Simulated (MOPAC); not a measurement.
**PM3 run of CH5OSSi (SMILES CO[SiH]S)**

What is the adiabatic ionisation energy of CH5OSSi at PM3? 

The calculation is run with MOPAC 23.2.5.

20 further runs of the same task are left out: 20 set aside as unsound or not needed.

### Step 1. The structure to begin with

The species is CH5OSSi (9 atoms), meant as a doublet with charge 0. SMILES: `CO[SiH]S`. All atoms were displaced at random from a relaxed shape. The run starts from this shape.

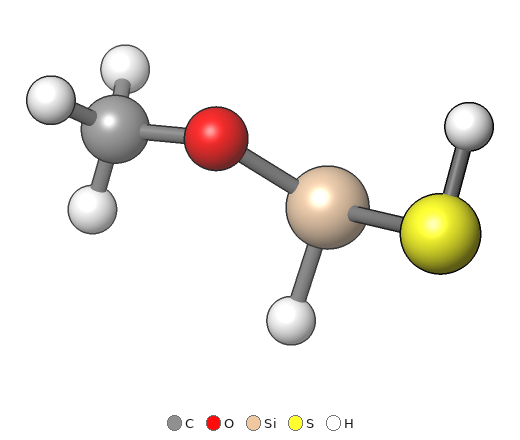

The structure, seen from a chosen angle (carbon grey, oxygen red, silicon light orange, sulfur yellow, hydrogen white).

### Step 2. A structure relaxation at PM3

ch5ossi.mop reads:

```
mullik gnorm=0.05 gradients uhf ef doublet cycles=300 disp pm3 threads=1 aux(precision=6)


C     -1.428514     0.423580     0.557379
O     -0.014169     0.343931     0.423180
Si     0.761812    -0.369170    -0.869442
S      2.811834    -0.689000    -0.404630
H     -1.662664     0.687321     1.580634
H     -1.833953     1.195588    -0.118437
H     -1.885623    -0.533910     0.298971
H      0.179972    -1.731634    -1.062150
H      3.122480     0.612234    -0.426914
```

The run is started by

```sh
$ mopac ch5ossi.mop
```

ch5ossi.out:

```text
MOPAC v23.2.5
PM3 CALCULATION RESULTS
[...]
 *  GNORM      - EXIT WHEN GRADIENT NORM DROPS BELOW 0.050
[...]
           Empirical Formula: C H5 O Si S  =     9 atoms
      MOLECULAR POINT GROUP   :   C1
[...]
 CYCLE:     1 TIME:   0.004 TIME LEFT:  2.00D  GRAD.:    65.709 HEAT: -53.80847
[...]
 CYCLE:    53 TIME:   0.004 TIME LEFT:  2.00D  GRAD.:     0.049 HEAT: -70.18302
[...]
     SCF FIELD WAS ACHIEVED
[...]
                              SUM =        -70.18302 KCAL/MOL = FINAL HEAT OF FORMATION
          TOTAL ENERGY            =       -749.09371 EV
          ELECTRONIC ENERGY       =      -2104.95810 EV
          CORE-CORE REPULSION     =       1355.86439 EV
          COSMO AREA              =        123.78 SQUARE ANGSTROMS
          COSMO VOLUME            =        112.62 CUBIC ANGSTROMS
          GRADIENT NORM           =          0.04935          =       0.01645 PER ATOM
          IONIZATION POTENTIAL    =          7.924481 EV
          ALPHA SOMO LUMO (EV)    =         -7.924 -1.284
          BETA  SOMO LUMO (EV)    =         -9.597 -0.674
          NO. OF ALPHA ELECTRONS  =         13
          NO. OF BETA  ELECTRONS  =         12
          MOLECULAR WEIGHT        =         93.1954         POINT GROUP:  C1
[...]
                             CARTESIAN COORDINATES
   1    C       -1.416836187     0.415205796     0.436481458
   2    O       -0.032298471     0.502377632     0.410017389
   3   Si        0.892277407    -0.565386147    -0.491275740
   4    S        2.681444960    -0.574444958    -0.660000445
   5    H       -1.717064219     0.530887990     1.483670293
   6    H       -1.829028065     1.241225187    -0.154205339
   7    H       -1.803928655    -0.536268644     0.047552407
   8    H        0.018305157    -1.579752105    -1.174558617
   9    H        3.330534449     0.360826614    -0.016545795
           Empirical Formula: C H5 O Si S  =     9 atoms
      MOLECULAR POINT GROUP   :   C1
[...]
              NET ATOMIC CHARGES AND DIPOLE CONTRIBUTIONS
  ATOM NO.   TYPE          CHARGE      No. of ELECS.   s-Pop       p-Pop
    1          C           0.098799        3.9012     1.12563     2.77558
    2          O          -0.408167        6.4082     1.79600     4.61217
    3         Si           0.425427        3.5746     1.22572     2.34885
    4          S          -0.082563        6.0826     1.87783     4.20473
    5          H           0.025399        0.9746     0.97460
    6          H           0.016024        0.9840     0.98398
    7          H           0.013250        0.9867     0.98675
    8          H          -0.121430        1.1214     1.12143
    9          H           0.033260        0.9667     0.96674
 DIPOLE           X         Y         Z       TOTAL
 POINT-CHG.     0.207    -0.610    -0.484     0.806
 HYBRID        -2.263     1.147     1.053     2.747
 SUM           -2.056     0.537     0.569     2.199
[...]
                    (S**2)  =    0.777725
[...]
 * JOB ENDED NORMALLY *
[...]
```

It took 0.16 s on 1 thread of Arm Neoverse N1, shared host.

Step by step:

| step | energy from the first frame kept (eV) | largest force (eV/Å) |
| --- | --- | --- |
| 0 | 0.0000 | 1.8347 |
| 3 | -0.1382 | 1.1434 |
| 6 | -0.1816 | 0.4142 |
| 9 | -0.2055 | 0.3957 |
| 12 | -0.2432 | 0.3370 |
| 15 | -0.5647 | 1.7775 |
| 18 | -0.6929 | 0.1770 |
| 21 | -0.6982 | 0.0899 |
| 24 | -0.7032 | 0.0790 |
| 27 | -0.7074 | 0.0704 |
| 30 | -0.7091 | 0.0426 |
| 33 | -0.7098 | 0.0181 |
| 36 | -0.7100 | 0.0102 |
| 39 | -0.7100 | 0.0056 |
| 42 | -0.7100 | 0.0015 |
| 45 | -0.7100 | 0.0077 |
| 48 | -0.7101 | 0.0011 |
| 51 | -0.7101 | 0.0013 |
| 52 | -0.7101 | 0.0011 |

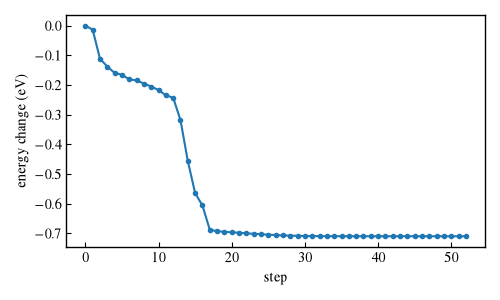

Energy along the run.

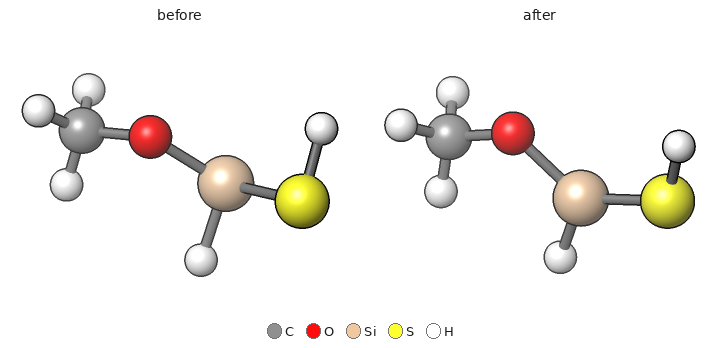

Before and after, at one scale.

After the run. Bond lengths: C1–O2 1.388 Å, O2–Si3 1.675 Å, Si3–S4 1.797 Å, C1–H5 1.096 Å, C1–H6 1.096 Å, C1–H7 1.098 Å, Si3–H8 1.503 Å, S4–H9 1.308 Å. Some angles: C1–O2–Si3 121.4°, O2–Si3–S4 127.1°, O2–C1–H5 106.6°, O2–C1–H6 108.5°, O2–C1–H7 113.5°, O2–Si3–H8 110.7°, S4–Si3–H8 122.2°, Si3–S4–H9 116.4°, H5–C1–H6 109.4°, H5–C1–H7 109.5°.

### Step 3. The singlet cation: a geometry optimisation at PM3

run.mop reads:

```
DISP CHARGE=1 GNORM=0.05 CYCLES=300 PM3 THREADS=1 AUX(PRECISION=6)
CH5OSSi charge 1

C -1.416836 1 0.415206 1 0.436481 1
O -0.032298 1 0.502378 1 0.410017 1
Si 0.892277 1 -0.565386 1 -0.491276 1
S 2.681445 1 -0.574445 1 -0.660000 1
H -1.717064 1 0.530888 1 1.483670 1
H -1.829028 1 1.241225 1 -0.154205 1
H -1.803929 1 -0.536269 1 0.047552 1
H 0.018305 1 -1.579752 1 -1.174559 1
H 3.330534 1 0.360827 1 -0.016546 1
```

The run is started by

```sh
$ mopac run.mop
```

run.out:

```text
MOPAC v23.2.5
PM3 CALCULATION RESULTS
[...]
 *  GNORM      - EXIT WHEN GRADIENT NORM DROPS BELOW 0.050
[...]
           Empirical Formula: C H5 O Si S  =     9 atoms
      MOLECULAR POINT GROUP   :   C1
[...]
 CYCLE:     1 TIME:   0.000 TIME LEFT:  2.00D  GRAD.:   115.095 HEAT:  106.8901
[...]
 CYCLE:    58 TIME:   0.000 TIME LEFT:  2.00D  GRAD.:     0.037 HEAT:  99.56892
[...]
     SCF FIELD WAS ACHIEVED
[...]
                              SUM =         99.56892 KCAL/MOL = FINAL HEAT OF FORMATION
          TOTAL ENERGY            =       -741.73257 EV
          ELECTRONIC ENERGY       =      -2083.34008 EV
          CORE-CORE REPULSION     =       1341.60751 EV
          COSMO AREA              =        126.28 SQUARE ANGSTROMS
          COSMO VOLUME            =        115.25 CUBIC ANGSTROMS
          GRADIENT NORM           =          0.03670          =       0.01223 PER ATOM
          IONIZATION POTENTIAL    =         14.926104 EV
          HOMO LUMO ENERGIES (EV) =        -14.926 -6.788
          NO. OF FILLED LEVELS    =         12
          MOLECULAR WEIGHT        =         93.1954         POINT GROUP:  Cs
[...]
                             CARTESIAN COORDINATES
   1    C       -1.436995856     0.470262993     0.472826223
   2    O       -0.042433530     0.479861098     0.333912531
   3   Si        0.806954604    -0.637367253    -0.502575342
   4    S        2.790321983    -0.558165905    -0.654807815
   5    H       -1.644152392     0.435117453     1.547358151
   6    H       -1.802192045     1.410906593     0.047931516
   7    H       -1.904078404    -0.383553479    -0.033751307
   8    H        0.141639898    -1.767100618    -1.189923016
   9    H        3.153915849     0.509359487     0.022409914
           Empirical Formula: C H5 O Si S  =     9 atoms
      MOLECULAR POINT GROUP   :   Cs
[...]
              NET ATOMIC CHARGES AND DIPOLE CONTRIBUTIONS
  ATOM NO.   TYPE          CHARGE      No. of ELECS.   s-Pop       p-Pop
    1          C           0.116673        3.8833     1.12850     2.75483
    2          O          -0.439073        6.4391     1.78990     4.64917
    3         Si           1.131349        2.8687     0.94366     1.92499
    4          S           0.095647        5.9044     1.88045     4.02390
    5          H           0.055782        0.9442     0.94422
    6          H           0.055119        0.9449     0.94488
    7          H           0.024690        0.9753     0.97531
    8          H          -0.089303        1.0893     1.08930
    9          H           0.049116        0.9509     0.95088
 DIPOLE           X         Y         Z       TOTAL
 POINT-CHG.    -0.256    -1.998    -1.311     2.404
 HYBRID        -0.911     1.451     1.066     2.018
 SUM           -1.168    -0.547    -0.245     1.313
[...]
 * JOB ENDED NORMALLY *
[...]
```

It took 0.12 s on 1 thread of Arm Neoverse N1, shared host.

The path in brief:

| step | energy from the first frame kept (eV) | largest force (eV/Å) |
| --- | --- | --- |
| 0 | 0.0000 | 3.7945 |
| 3 | -0.2721 | 0.6111 |
| 6 | -0.2880 | 0.2762 |
| 9 | -0.2988 | 0.1875 |
| 12 | -0.3067 | 0.1554 |
| 15 | -0.3128 | 0.0797 |
| 18 | -0.3140 | 0.0648 |
| 21 | -0.3152 | 0.0282 |
| 24 | -0.3156 | 0.0224 |
| 27 | -0.3160 | 0.0155 |
| 30 | -0.3161 | 0.0064 |
| 33 | -0.3162 | 0.0256 |
| 36 | -0.3165 | 0.0148 |
| 39 | -0.3169 | 0.0176 |
| 42 | -0.3173 | 0.0148 |
| 45 | -0.3173 | 0.0079 |
| 48 | -0.3174 | 0.0053 |
| 51 | -0.3174 | 0.0118 |
| 54 | -0.3175 | 0.0043 |
| 57 | -0.3175 | 0.0009 |

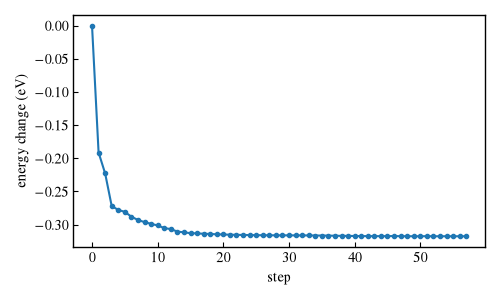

Energy along the run.

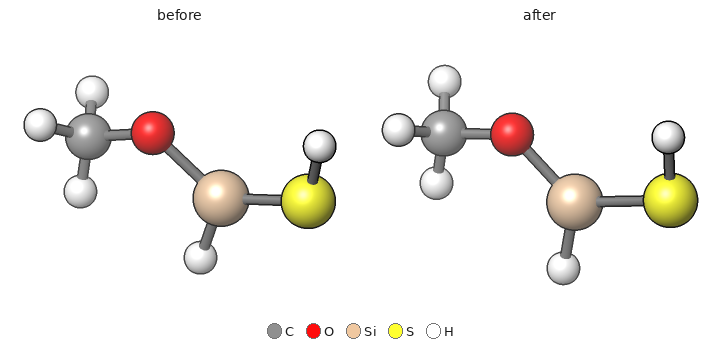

Before and after, at one scale.

After the run. Bond lengths: C1–O2 1.401 Å, O2–Si3 1.634 Å, Si3–S4 1.991 Å, C1–H5 1.095 Å, C1–H6 1.095 Å, C1–H7 1.097 Å, Si3–H8 1.480 Å, S4–H9 1.315 Å. Some angles: C1–O2–Si3 124.3°, O2–Si3–S4 122.0°, O2–C1–H5 106.6°, O2–C1–H6 106.7°, O2–C1–H7 112.5°, O2–Si3–H8 121.7°, S4–Si3–H8 116.3°, Si3–S4–H9 105.6°, H5–C1–H6 110.2°, H5–C1–H7 110.3°.

### Step 4. Results

Level: PM3.

```
                                                               quantity           value
                                    run 1, PM3: total energy at the end    -27.52869 Eh
                                              run 1, PM3: dipole moment          2.20 D
                                 run 1, PM3: HOMO energy (over α and β)        -7.92 eV
                                 run 1, PM3: LUMO energy (over α and β)        -1.28 eV
                                          run 1, PM3: heat of formation  -70.2 kcal/mol
                                                       run 1, PM3: ⟨S²⟩           0.778
                                singlet cation: total energy at the end    -27.25817 Eh
                                            singlet cation: HOMO energy       -14.93 eV
                                            singlet cation: LUMO energy        -6.79 eV
                                          singlet cation: HOMO–LUMO gap         8.14 eV
                                      singlet cation: heat of formation   99.6 kcal/mol
adiabatic ionisation energy (to the singlet cation, no zero-point term)        7.361 eV
```

The adiabatic ionisation energy (to the singlet cation, no zero-point term) is 7.36 eV (170 kcal/mol). The optimisation (run 1, PM3) took 52 steps and changed the energy by -0.710 eV. Mulliken charges (run 1, PM3) run from -0.43 on O2 to +0.60 on Si3. The optimisation (singlet cation) took 57 steps and changed the energy by -0.317 eV.
